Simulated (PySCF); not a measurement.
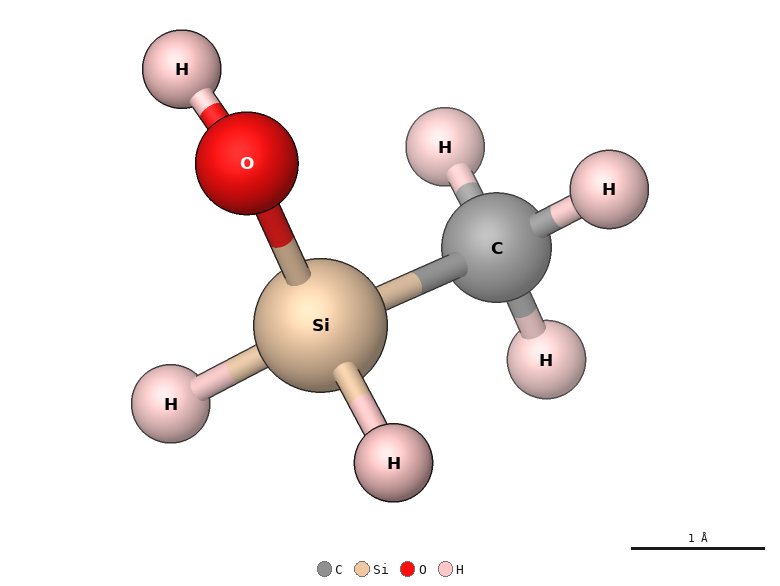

Distant atoms are faded towards the background colour. The geometry was computed by an optimisation with PBE0-D3(BJ)/def2-SVP. No frequency run is at hand to confirm it as a minimum. Masses are those of the most abundant isotopes; constants are for the rigid equilibrium geometry.

Question: Classify the rotor and give the rotational constants (cm⁻¹).

Answer: An asymmetric top (C1): A = 0.649, B = 0.213, C = 0.178 cm⁻¹. Ray's parameter κ is −0.85, close to the prolate limit.

The PBE0-D3(BJ)/def2-SVP geometry optimisation behind this (9 atoms in its input) needed 17 s of wall time on one thread of Intel Xeon Platinum 8488C, with a peak memory of 0.33 GiB. The host was shared, so the time is rough.
